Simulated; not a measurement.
# 6-layer 1T-CaBr2 (AA) in a perpendicular field

Wanted: the out-of-plane response of the 6-layer 1T-CaBr2 (AA). A positive field points along +c.

Main program and level: unnamed code; plane-wave DFT, PBE-D3(BJ), built-in PAW.

## (1) Starting point

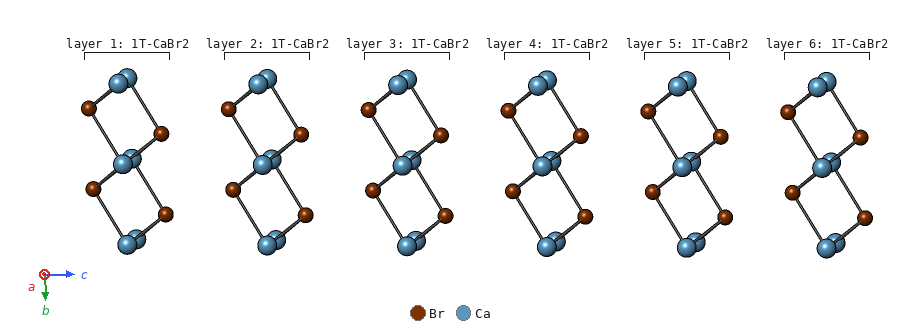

The starting structure, seen from the side, with the c axis across the page (bromine brown, calcium blue). 1×2×1 cells are drawn. Some periodic images of atoms are drawn too.

The cell holds 18 atoms: 12 Br and 6 Ca. Cell: a = 4.270 Å, b = 4.270 Å, c = 99.244 Å, α = 90.0°, β = 90.0°, γ = 120.0°. Regions: layer 1: 1T-CaBr2, 3 atoms (2 Br and 1 Ca); layer 2: 1T-CaBr2, 3 atoms (2 Br and 1 Ca); layer 3: 1T-CaBr2, 3 atoms (2 Br and 1 Ca); layer 4: 1T-CaBr2, 3 atoms (2 Br and 1 Ca); layer 5: 1T-CaBr2, 3 atoms (2 Br and 1 Ca); layer 6: 1T-CaBr2, 3 atoms (2 Br and 1 Ca). Vacuum lies along c.

## (2) Relaxation

The starting cell is a guess, so the in-plane lattice and the atoms are relaxed first, with the slab cut off from its images along the normal.

File input.yaml:

```yaml
crystal:
  lattice:
    - [4.27, 0.0, 0.0]
    - [-2.135, 3.6979284742, 0.0]
    - [0.0, 0.0, 99.2435502601]
  atoms:
    - { symbol: Br, position: [0.6666666667, 0.3333333333, 0.3279810115] }
    - { symbol: Ca, position: [0.0, 0.0, 0.3432158809] }
    - { symbol: Br, position: [0.3333333333, 0.6666666667, 0.3584507502] }
    - { symbol: Br, position: [0.6666666667, 0.3333333333, 0.3906946592] }
    - { symbol: Ca, position: [0.0, 0.0, 0.4059295285] }
    - { symbol: Br, position: [0.3333333333, 0.6666666667, 0.4211643979] }
    - { symbol: Br, position: [0.6666666667, 0.3333333333, 0.4534083068] }
    - { symbol: Ca, position: [0.0, 0.0, 0.4686431762] }
    - { symbol: Br, position: [0.3333333333, 0.6666666667, 0.4838780455] }
    - { symbol: Br, position: [0.6666666667, 0.3333333333, 0.5161219545] }
    - { symbol: Ca, position: [0.0, 0.0, 0.5313568238] }
    - { symbol: Br, position: [0.3333333333, 0.6666666667, 0.5465916932] }
    - { symbol: Br, position: [0.6666666667, 0.3333333333, 0.5788356021] }
    - { symbol: Ca, position: [0.0, 0.0, 0.5940704715] }
    - { symbol: Br, position: [0.3333333333, 0.6666666667, 0.6093053408] }
    - { symbol: Br, position: [0.6666666667, 0.3333333333, 0.6415492498] }
    - { symbol: Ca, position: [0.0, 0.0, 0.6567841191] }
    - { symbol: Br, position: [0.3333333333, 0.6666666667, 0.6720189885] }
  periodic: [true, true, false]
kpoints:
  mp_grid: { grid: [12, 12, 1] }
hamiltonian:
  xc: pbe
  dispersion: d3bj
scf:
  occupations: { method: fermi_dirac, width: 0.05 }
  convergence: { dr2_threshold: 1.0e-09 }
relax:
  f_tol: 0.004
  max_steps: 90
  cell: {}
output:
  write_potential: true
  write_density: true
  volumetric_format: npy
```

On the command line:

```bash
dft run input.yaml --threads 4 --pin off --max-ram 16384MiB --backend cpu --events-out ev --progress --plain --runs-dir out
```

Numbers of over 12 decimals in the logs are rounded to 6 here.

Output:

```text
Warning: relax.cell: scf.convergence.dr2_threshold = 1e-9 eV is looser than the 9.23714982892e-11 eV advised for a relaxation that steers and ends on the stress (1e-10 eV for each atom of the cell: 18, times the square of relax.cell.stress_2d_tol = 0.05 N/m over 44.1 Å (the atoms' height at the walk's start and 5 Å past either face), 1.133e-2 GPa, over a crystal's default 0.05). What an SCF threshold leaves in a stress goes as its square root, and in the free energy as the threshold itself, and one threshold admits the most on a small cell: [figures from the program's tests cut] Set scf.convergence.dr2_threshold to 9.23714982892e-11 eV or tighter. [rest of the remark cut]
Engine: dft, aarch64-unknown-linux-gnu
Pseudopotentials: kind: paw
Pseudopotential: Br, paw, valence charge 7, recommended cutoff 420 eV (normal), Br.paw
Pseudopotential: Ca, paw, valence charge 10, recommended cutoff 420 eV (normal), Ca.paw
Functional definition: PBE
  parameter kappa = 0.804
  parameter beta = 0.066725
  exchange = pbe_x(kappa = kappa, mu = beta*pi^2/3)
  correlation = pbe_c(beta = beta)
Crystal: 18 atoms, lattice volume = 1567.071 Å³
Basis set: ecut = 420 eV, 30493 PW (Γ), exchange–correlation on 60×60×1350 points (8 copies of the dense FFT grid, shifted against one another)
Bands: 90, of which v1, the nominal top of the filled ones, is band 72 counted from 1 (71 counted from 0)
Symmetry: 12 space group operations
Space group: P-3m1 (ITA 164), of the structure as read, at distance tolerance 1.2e-4 Å
k-points: 19 of 144
Non-local potential: Br, projectors of the file, l = 0: 2, l = 1: 2, l = 2: 2
Non-local potential: Ca, projectors of the file, l = 0: 3, l = 1: 2, l = 2: 2
PAW form: soft (Blöchl's): semilocal exchange-correlation on the pseudo side does not see the compensation charge
PAW one-centre angular grid: Br, 110 points (default); XC on 64 Gauss nodes
PAW one-centre angular grid: Ca, 110 points (default); XC on 64 Gauss nodes
Initial density: superposition of atomic densities (neutral atoms: chi_scale 0, normalization atom), corrected by the library's trained network
Initial wavefunctions: pseudopotential atomic-orbital guess
Functional: x = pbe(κ = 0.804, μ = 0.219515), c = pbe(β = 0.066725)
SCF iter   1: F=—  HF=-44340.437666 eV  |F-HF|=—  |Δ(HF+E_count)|=         —  Δρ=2.98e-4  dr2=3.03e-3  ethr=1.77e-3  ⟨swp⟩=22.9  Hψ=15980  notcnv=0  defer=14
preconditioner: auto → Resta (q_TF=auto, 1.833 Å⁻¹)  ε∞=1.9  [insulator: Δε(μ)=4.548 eV  Ē_g=9.830 eV  σ=0.050 eV  W_gap=1.00  n_scr=182 (ndim 8)  ℏωp=9.2 eV  f_vac=0.623  D(μ)=0.00/eV (n_scr^D=0)  ε∞_Penn≈1.9  vacuum switching on, ρ_ref=7.0e-3 e/Å³]
SCF iter   2: F=—  HF=-44340.446735 eV  |F-HF|=—  |Δ(HF+E_count)|=   9.07e-3  Δρ=1.70e-4  dr2=5.32e-4  ethr=2.10e-6  ⟨swp⟩=3.6  Hψ=4851  notcnv=0  defer=98
SCF iter   3: F=—  HF=-44340.447037 eV  |F-HF|=—  |Δ(HF+E_count)|=   3.02e-4  Δρ=7.44e-5  dr2=8.05e-5  ethr=3.70e-7  ⟨swp⟩=2.7  Hψ=2970  notcnv=0  defer=98
SCF iter   4: F=—  HF=-44340.447220 eV  |F-HF|=—  |Δ(HF+E_count)|=   1.83e-4  Δρ=1.67e-5  dr2=4.34e-6  ethr=5.59e-8  ⟨swp⟩=2.8  Hψ=3108  notcnv=0  defer=98
SCF iter   5: F=—  HF=-44340.446548 eV  |F-HF|=—  |Δ(HF+E_count)|=   6.72e-4  Δρ=5.12e-6  dr2=1.11e-6  ethr=3.01e-9  ⟨swp⟩=2.5  Hψ=2923  notcnv=0  defer=99
SCF iter   6: F=—  HF=-44340.446548 eV  |F-HF|=—  |Δ(HF+E_count)|=   2.45e-7  Δρ=1.85e-6  dr2=8.99e-8  ethr=7.72e-10  ⟨swp⟩=2.6  Hψ=2888  notcnv=0  defer=99
SCF iter   7: F=—  HF=-44340.446548 eV  |F-HF|=—  |Δ(HF+E_count)|=   1.03e-7  Δρ=4.97e-7  dr2=5.63e-9  ethr=6.25e-11  ⟨swp⟩=2.8  Hψ=3004  notcnv=0  defer=103
SCF iter   8: F=-44340.446548 eV  HF=-44340.446548 eV  |F-HF|=5.82e-10  |Δ(HF+E_count)|=   2.27e-8  Δρ=1.18e-7  dr2=2.71e-10  ethr=1.00e-12  ⟨swp⟩=10.5  Hψ=12584  notcnv=0
SCF 1 converged in 8 iterations: F = -44340.446548 eV  dr2 = 2.71e-10
  greatest PAW one-centre occupation: 0.995 electrons in one spin orbital (limit 2), on the Ca atom at site 16 (counted from 0), in its partial waves of l = 0
relax step   1: F+E_penalty+E_count = -44340.44654822 eV  Δ(F+E_penalty+E_count) = +0.000e0 eV  max|allowed force component| = 1.588e-1 eV/Å  Δτ_max = 0.0000 Å  P = -0.457 N/m  Ω = 1567.071 Å³  fix = [c, alpha, beta]  reactions: c -0.000 N/m  (8 SCF iters, accepted)
Crystal: 18 atoms, lattice volume = 1523.998 Å³
Basis set: ecut = 420 eV, 29485 PW (Γ), exchange–correlation on 60×60×1350 points (8 copies of the dense FFT grid, shifted against one another)
Initial density: handed on by an earlier stage of this run
Initial wavefunctions: those handed on with the density
iter 1 solved again at ethr=7.40e-5 eV; its pass at ethr=3.10e-3 eV (dr2=1.07e-1 eV) is discarded
SCF iter   1: F=—  HF=-44340.468917 eV  |F-HF|=—  |Δ(HF+E_count)|=         —  Δρ=1.82e-3  dr2=9.41e-2  ethr=7.40e-5  ⟨swp⟩=5.4  Hψ=12019  notcnv=0  defer=4
preconditioner: auto → Resta (q_TF=auto, 1.841 Å⁻¹)  ε∞=1.9  [insulator: Δε(μ)=4.406 eV  Ē_g=9.844 eV  σ=0.050 eV  W_gap=1.00  n_scr=184 (ndim 8)  ℏωp=9.3 eV  f_vac=0.622  D(μ)=0.00/eV (n_scr^D=0)  ε∞_Penn≈1.9  vacuum switching on, ρ_ref=7.0e-3 e/Å³]
SCF iter   2: F=—  HF=-44340.454018 eV  |F-HF|=—  |Δ(HF+E_count)|=   1.49e-2  Δρ=8.80e-4  dr2=1.12e-2  ethr=6.54e-5  ⟨swp⟩=3.4  Hψ=3052  notcnv=0  defer=27
SCF iter   3: F=—  HF=-44340.454840 eV  |F-HF|=—  |Δ(HF+E_count)|=   8.22e-4  Δρ=3.40e-4  dr2=2.11e-3  ethr=7.77e-6  ⟨swp⟩=2.4  Hψ=3023  notcnv=0  defer=37
SCF iter   4: F=—  HF=-44340.455351 eV  |F-HF|=—  |Δ(HF+E_count)|=   5.11e-4  Δρ=5.65e-5  dr2=6.01e-5  ethr=1.47e-6  ⟨swp⟩=2.5  Hψ=2865  notcnv=0  defer=38
SCF iter   5: F=—  HF=-44340.455389 eV  |F-HF|=—  |Δ(HF+E_count)|=   3.75e-5  Δρ=2.31e-5  dr2=1.87e-5  ethr=4.18e-8  ⟨swp⟩=2.8  Hψ=3375  notcnv=0  defer=38
SCF iter   6: F=—  HF=-44340.455381 eV  |F-HF|=—  |Δ(HF+E_count)|=   8.01e-6  Δρ=5.47e-6  dr2=6.08e-7  ethr=1.30e-8  ⟨swp⟩=2.2  Hψ=2586  notcnv=0  defer=38
SCF iter   7: F=—  HF=-44340.454699 eV  |F-HF|=—  |Δ(HF+E_count)|=   6.82e-4  Δρ=1.22e-6  dr2=3.73e-8  ethr=4.22e-10  ⟨swp⟩=3.2  Hψ=3604  notcnv=0  defer=38
SCF iter   8: F=—  HF=-44340.454699 eV  |F-HF|=—  |Δ(HF+E_count)|=   3.94e-8  Δρ=3.71e-7  dr2=6.26e-9  ethr=2.59e-11  ⟨swp⟩=3.1  Hψ=3439  notcnv=0  defer=38
SCF iter   9: F=-44340.454699 eV  HF=-44340.454699 eV  |F-HF|=1.62e-9  |Δ(HF+E_count)|=  7.86e-10  Δρ=1.12e-7  dr2=4.94e-10  ethr=1.00e-12  ⟨swp⟩=8.4  Hψ=12868  notcnv=0
SCF 2 converged in 9 iterations: F = -44340.454699 eV  dr2 = 4.94e-10
  greatest PAW one-centre occupation: 0.995 electrons in one spin orbital (limit 2), on the Ca atom at site 10 (counted from 0), in its partial waves of l = 0
[...]
relax step   7: F+E_penalty+E_count = -44340.50703054 eV  Δ(F+E_penalty+E_count) = -7.270e-5 eV  max|allowed force component| = 3.268e-3 eV/Å  Δτ_max = 0.0181 Å  P = -0.037 N/m  Ω = 1526.652 Å³  energy of the carried Pulay correction = +8.552e-4 eV  fix = [c, alpha, beta]  reactions: c -0.000 N/m  (7 SCF iters, accepted)
[...]
relax step   8: F+E_penalty+E_count = -44340.50707620 eV  Δ(F+E_penalty+E_count) = -4.567e-5 eV  max|allowed force component| = 1.319e-3 eV/Å  Δτ_max = 0.0104 Å  P = -0.012 N/m  Ω = 1526.062 Å³  energy of the carried Pulay correction = +8.678e-4 eV  fix = [c, alpha, beta]  reactions: c -0.000 N/m  (7 SCF iters, accepted)
Initial wavefunctions: pseudopotential atomic-orbital guess (no wavefunctions were taken with the density)
iter 1 solved again at ethr=3.96e-7 eV; its pass at ethr=3.10e-3 eV (dr2=5.70e-4 eV) is discarded
SCF iter   1: F=—  HF=-44340.506805 eV  |F-HF|=—  |Δ(HF+E_count)|=         —  Δρ=1.21e-5  dr2=3.04e-7  ethr=3.96e-7  ⟨swp⟩=10.8  Hψ=24824  notcnv=0  defer=11
eigensolver tolerance schedule: the retry pair's looser diagonalisation over-reported the residual by 1875.75 of it (diagonalisation noise at 0.31 of the residual, at the tolerance the schedule requests for it); recorded, not acted on — ethr = c·dr2/N_el stays at c = 1.0e-1
preconditioner: auto → Resta (q_TF=auto, 1.841 Å⁻¹)  ε∞=1.9  [insulator: Δε(μ)=4.475 eV  Ē_g=9.840 eV  σ=0.050 eV  W_gap=1.00  n_scr=184 (ndim 8)  ℏωp=9.3 eV  f_vac=0.619  D(μ)=0.00/eV (n_scr^D=0)  ε∞_Penn≈1.9  vacuum switching on, ρ_ref=7.0e-3 e/Å³]
SCF iter   2: F=—  HF=-44340.506153 eV  |F-HF|=—  |Δ(HF+E_count)|=   6.52e-4  Δρ=5.98e-6  dr2=7.18e-8  ethr=2.11e-10  ⟨swp⟩=4.2  Hψ=5654  notcnv=0  defer=6
SCF iter   3: F=—  HF=-44340.506153 eV  |F-HF|=—  |Δ(HF+E_count)|=   2.26e-7  Δρ=9.12e-7  dr2=1.21e-8  ethr=4.99e-11  ⟨swp⟩=2.2  Hψ=3059  notcnv=0  defer=6
SCF iter   4: F=-44340.506153 eV  HF=-44340.506153 eV  |F-HF|=1.55e-9  |Δ(HF+E_count)|=  4.00e-10  Δρ=2.58e-7  dr2=3.39e-10  ethr=1.00e-12  ⟨swp⟩=22.1  Hψ=17210  notcnv=0
SCF 9 converged in 4 iterations: F = -44340.506153 eV  dr2 = 3.39e-10
relax step   9: F+E_penalty+E_count = -44340.50615314 eV  Δ(F+E_penalty+E_count) = +9.231e-4 eV  max|allowed force component| = 1.317e-3 eV/Å  Δτ_max = 0.0000 Å  P = -0.009 N/m  Ω = 1526.062 Å³  fix = [c, alpha, beta]  reactions: c -0.000 N/m  stress off target by 8.88e-3 N/m on what of the cell is left free  SCF on the basis re-selected at this cell (its energy is not comparable with the rows above)  (4 SCF iters)
basis re-selected at this cell: Δ(F+E_penalty+E_count) = +9.231e-4 eV, ΔP = +0.003 N/m vs the last step (what re-selecting the basis moved, of the pressure what is left beyond the Pulay correction that the steps carried, after the strain that the cell walked since its last selection, with what the two solves' SCF thresholds leave and, on support functions, any second-order correction that the steps lacked; it is no m [...]
WARN: The output density's exchange-correlation potential varies sharply where the density is thin. Do not read a vacuum level from v_tot or v_xc, or from such a field of the output density. On a cell that repeats whose density bears no net charge and no dipole along the vacuum's axis use v_es (v_loc + v_h of the components); under efield.dipole_correction with no amplitude use v_es + v_field, which holds any externa [...]
SCF converged after 4 iterations
Free energy (F): -44340.506153 eV
Harris-Foulkes:  -44340.506153 eV  (|F-HF|=1.55e-9)
Internal energy: -44340.506153 eV  (E = F + TS)
E sigma→0 (E₀):  -44340.506153 eV
Fermi energy:    -5.004428 eV
--- Per-component energies (eV) ---
  E_band       = -2633.619268
  E_kinetic    = 3275.347729
  E_local      = -1521852.664594  (includes V_loc(G=0)·N_el)
  E_nonlocal   = 1225.388992
  E_hartree    = 758762.095320
  E_xc         = -4005.354476
  E_vxc        = -2279.788219  (∫ρ·V_xc dr)
  E_paw        = -32109.498949  (= ΣΔE_a)
  E_vpaw       = -526.093913  (= ΣTr[D̂ρ^β])
  E_aug_tail   = -0.000037  (compensation charges beyond the density's cutoff)
  E_ewald      = 750368.358279
  E_disp       = -4.178418  (pairwise vdW)
  E_smearing   = -0.000000  (= −TS)
  E_closure    = -0.000000  (closes the sum)
  Σ components = -44340.506153   (vs F -44340.506153, Δ=0.00e0)
--- Forces (eV/Å), atoms counted from 1 ---
  atom   1  Br     0.00000000     0.00000000    -0.00024323
  atom   2  Ca     0.00000000    -0.00000000    -0.00097846
  atom   3  Br     0.00000000    -0.00000000     0.00028161
  atom   4  Br     0.00000000     0.00000000    -0.00038012
  atom   5  Ca     0.00000000     0.00000000     0.00131744
  atom   6  Br     0.00000000    -0.00000000     0.00034851
  atom   7  Br     0.00000000     0.00000000     0.00062479
  atom   8  Ca     0.00000000    -0.00000000    -0.00017324
  atom   9  Br     0.00000000    -0.00000000    -0.00074043
  atom  10  Br     0.00000000     0.00000000     0.00074043
  atom  11  Ca    -0.00000000     0.00000000     0.00017324
  atom  12  Br     0.00000000    -0.00000000    -0.00062479
  atom  13  Br     0.00000000     0.00000000    -0.00034851
  atom  14  Ca    -0.00000000    -0.00000000    -0.00131744
  atom  15  Br     0.00000000    -0.00000000     0.00038012
  atom  16  Br     0.00000000     0.00000000    -0.00028161
  atom  17  Ca     0.00000000     0.00000000     0.00097846
  atom  18  Br     0.00000000    -0.00000000     0.00024323
  max |Σ_I F_I| component: 1.85e-17 eV/Å
--- 2D stress c σ (N/m, compression-positive) ---
       -0.008879      -0.000000       0.000000
       -0.000000      -0.008879       0.000000
        0.000000       0.000000      -0.000000
  P = ½ c Tr σ = -0.0089 N/m
--- Band table (eV; the first three rows and the last of 19) ---
  k-point 0: bands = [... 68 lower, -7.5611, -7.5611, -7.3755, -7.2326, -2.4711, -2.3652, -2.2079, -2.0514, ... 14 higher]
  k-point 1: bands = [... 68 lower, -7.5921, -7.4881, -7.3530, -7.2524, -2.2557, -2.1735, -2.0673, -2.0045, ... 14 higher]
  k-point 2: bands = [... 68 lower, -7.5877, -7.4835, -7.3980, -7.3395, -2.2183, -2.1955, -2.1623, -2.1241, ... 14 higher]
  k-point 18: bands = [... 68 lower, -7.9712, -7.9712, -7.9174, -7.9174, -1.7138, -1.6656, -1.5968, -1.5215, ... 14 higher]
--- Relaxed structure (8 steps of the walk, 8 accepted, 1 SCFs on fresh bases) ---
  F+E_penalty+E_count = -44340.50615314 eV   max|allowed force component| = 1.317e-3 eV/Å   (the final SCF, on the basis selected at the relaxed cell)
  cell:  # Å, volume = 1526.0619 Å³
    - [4.213758, 0, 0]
    - [-2.106879, 3.649222, 0]
    - [0, 0, 99.2435502601]
  atoms:
    - { symbol: Br, position: [0.666667, 0.333333, 0.326746] }
    - { symbol: Ca, position: [4.855985912951434e-19, 0, 0.342651] }
    - { symbol: Br, position: [0.333333, 0.666667, 0.358482] }
    - { symbol: Br, position: [0.666667, 0.333333, 0.389824] }
    - { symbol: Ca, position: [2.5439360990206374e-19, 0, 0.405634] }
    - { symbol: Br, position: [0.333333, 0.666667, 0.421444] }
    - { symbol: Br, position: [0.666667, 0.333333, 0.452739] }
    - { symbol: Ca, position: [0, 0, 0.468550] }
    - { symbol: Br, position: [0.333333, 0.666667, 0.484361] }
    - { symbol: Br, position: [0.666667, 0.333333, 0.515639] }
    - { symbol: Ca, position: [0, 0, 0.531450] }
    - { symbol: Br, position: [0.333333, 0.666667, 0.547261] }
    - { symbol: Br, position: [0.666667, 0.333333, 0.578556] }
    - { symbol: Ca, position: [-2.5439360990206336e-19, 0, 0.594366] }
    - { symbol: Br, position: [0.333333, 0.666667, 0.610176] }
    - { symbol: Br, position: [0.666667, 0.333333, 0.641518] }
    - { symbol: Ca, position: [-4.855985912951441e-19, 0, 0.657349] }
    - { symbol: Br, position: [0.333333, 0.666667, 0.673254] }
```

Run time: 7.9 min. Hardware: 4 threads of Arm Neoverse V1, shared host; peak memory 4.2 GiB; 31 min of CPU time.

The steps of the relaxation:

```csv
step,energy less that of the first step (eV),largest force component (eV/Å),volume (Å³)
1,0.0000,0.1588,1567.07
2,-0.0082,0.2288,1524.00
3,-0.0551,0.0399,1537.84
4,-0.0600,0.0041,1525.48
5,-0.0603,0.0015,1526.90
6,-0.0604,0.0023,1526.95
7,-0.0605,0.0033,1526.65
8,-0.0605,0.0013,1526.06
9*,-0.0596,0.0013,1526.06
```

Relaxation steps marked * repeat the geometry before them on a plane-wave basis chosen anew for their cell, so energy and pressure can jump there.

Forces are held to the 12 operations that the run works with; a distortion that breaks them can't arise in this run.

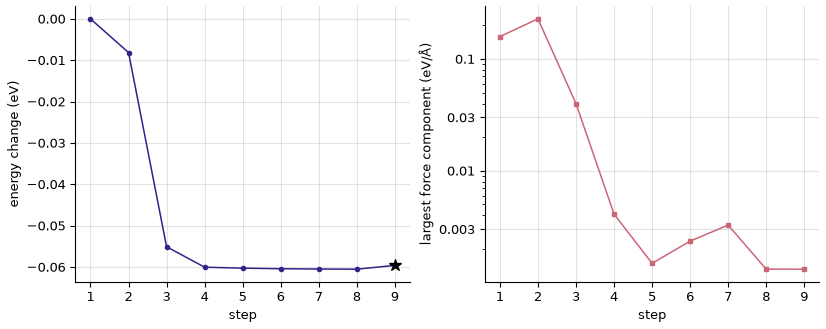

Energy and largest force along the relaxation. Stars mark steps on a basis chosen anew.

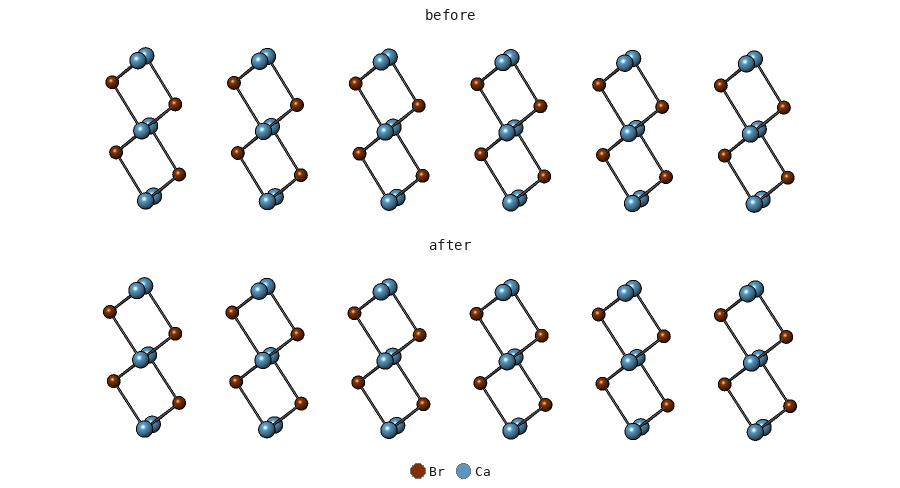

The structure before and after the relaxation, drawn at the same scale.

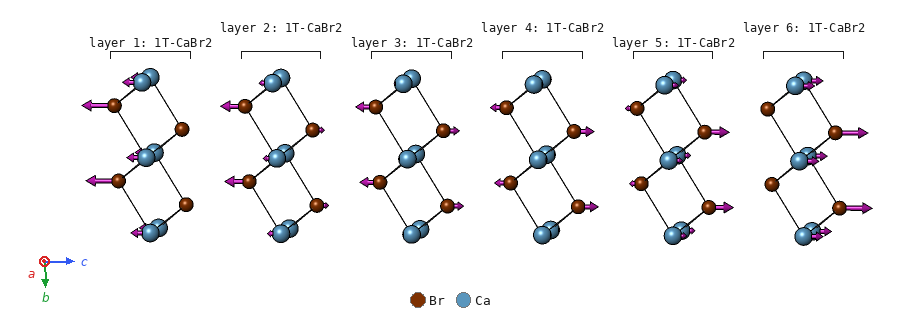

Displacements in the relaxation, exaggerated, measured against the changing cell; the longest in the cell stands for 0.12 Å. 1×2×1 cells are drawn. Some periodic images of atoms are drawn too.

```csv
cell as run,before,after,change
a (Å),4.270,4.214,-1.3 %
b (Å),4.270,4.214,-1.3 %
```

The atoms that moved most (Å, along periodic axes as changes of fractional coordinates times the final cell, across vacuum about the mean position):

```csv
atom,dx,dy,dz,length
Br1,0.000,0.000,-0.123,0.123
Br18,0.000,0.000,0.123,0.123
Br4,0.000,0.000,-0.086,0.086
Br15,0.000,0.000,0.086,0.086
Br12,0.000,0.000,0.066,0.066
Br7,0.000,0.000,-0.066,0.066
Ca2,0.000,0.000,-0.056,0.056
Ca17,0.000,0.000,0.056,0.056
```

This step gave:

* gap on the k-mesh: 4.475 eV

The lattice constant a goes from 4.270 to 4.214 Å.

(Part 1 of 3 ends here.)

[Logs are printed without paths, hosts, clocks, repeated set-up lines and the standing remarks that a program may print on its own settings, such as how far it seeks lower states.]

[Hosts, paths, dates, database ids (printed as entryN), source tags and the programs' standing remarks are cut or masked in the printed files.]

[Maps of the electrostatic potential energy from the program leave out the sawtooth potential of an applied field or a dipole correction, so their vacuum need not be flat; planar profiles and work functions include it.]
